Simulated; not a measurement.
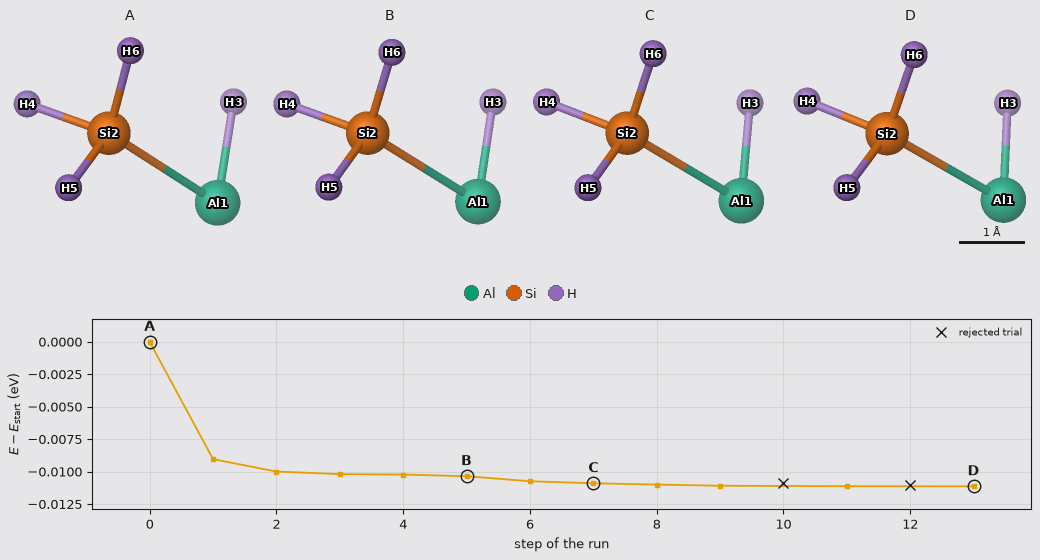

Frames of a relaxation of AlSiH$_{4}$ (charge −1), marked on the history of the run. A ball-and-stick model, seen from a free direction.

Level of theory: RKS PBE0-D4/def2-TZVPD.

Input file:
```yaml
crystal:
  periodic: [false, false, false]
  atoms:
    - {symbol: Al, position_ang: [-0.353827, -1.384326, -0.391211]}
    - {symbol: Si, position_ang: [0.453951, 0.986440, 0.289691]}
    - {symbol: H, position_ang: [-1.207208, -1.399817, 1.078028]}
    - {symbol: H, position_ang: [1.457435, 0.906933, 1.450301]}
    - {symbol: H, position_ang: [1.256879, 1.835741, -0.706226]}
    - {symbol: H, position_ang: [-0.511688, 2.049676, 0.836049]}
basis:
  gaussian: {orbitals: def2-TZVPD}
total_charge: -1
hamiltonian: {xc: pbe0, dispersion: d4}
relax: {f_tol: 0.005, max_steps: 200}
```

Command:
```bash
dft run in.yaml --threads 2 --pin off --events-out ev --progress --plain --max-ram 4352MiB
```

> What happens along the run?

The atom that moves furthest after the best rigid fit is Al1 (0.14 Å). Largest moves by element: Al 0.14 Å, H 0.11 Å, Si 0.03 Å. Near-neighbour distances that change, for instance: Si2–H4 1.536 → 1.517 Å, Al1–H3 1.699 → 1.685 Å, Al1–Si2 2.596 → 2.584 Å. Bond angles that change, for instance: Al1–Si2–H6 122.0° → 116.0°, Al1–Si2–H4 110.7° → 115.3°. Over 11 accepted moves (13 points after the start) the energy falls by 0.011 eV. Largest force component: 0.31 eV/Å at the start, 0.0033 eV/Å at the end. The line search rejected the trial steps at points 10, 12 of the run, counted from 0. From step 0 to 5: H6 moves most (0.04 Å), energy −0.010 eV. From step 5 to 7: Al1 moves most (0.07 Å), energy −0.001 eV. From step 7 to 13: Al1 moves most (0.04 Å), energy 0.000 eV.

```json
{"step": "0", "E − E(0), eV": "0.0000", "largest force component, eV/Å": "0.3137", "note": ""}
{"step": "1", "E − E(0), eV": "-0.0090", "largest force component, eV/Å": "0.1021", "note": ""}
{"step": "2", "E − E(0), eV": "-0.0100", "largest force component, eV/Å": "0.0198", "note": ""}
{"step": "3", "E − E(0), eV": "-0.0102", "largest force component, eV/Å": "0.0065", "note": ""}
{"step": "4", "E − E(0), eV": "-0.0102", "largest force component, eV/Å": "0.0058", "note": ""}
{"step": "5", "E − E(0), eV": "-0.0103", "largest force component, eV/Å": "0.0101", "note": ""}
{"step": "6", "E − E(0), eV": "-0.0107", "largest force component, eV/Å": "0.0100", "note": ""}
{"step": "7", "E − E(0), eV": "-0.0109", "largest force component, eV/Å": "0.0182", "note": ""}
{"step": "8", "E − E(0), eV": "-0.0110", "largest force component, eV/Å": "0.0246", "note": ""}
{"step": "9", "E − E(0), eV": "-0.0111", "largest force component, eV/Å": "0.0187", "note": ""}
{"step": "10", "E − E(0), eV": "-0.0109", "largest force component, eV/Å": "0.0336", "note": "rejected"}
{"step": "11", "E − E(0), eV": "-0.0111", "largest force component, eV/Å": "0.0091", "note": ""}
{"step": "12", "E − E(0), eV": "-0.0110", "largest force component, eV/Å": "0.0373", "note": "rejected"}
{"step": "13", "E − E(0), eV": "-0.0111", "largest force component, eV/Å": "0.0033", "note": ""}
```

The PBE0-D4/def2-TZVPD run behind this (6 atoms in its input) took 24 s on 2 threads of Arm Neoverse V1. The host was shared, and the program was a development build.
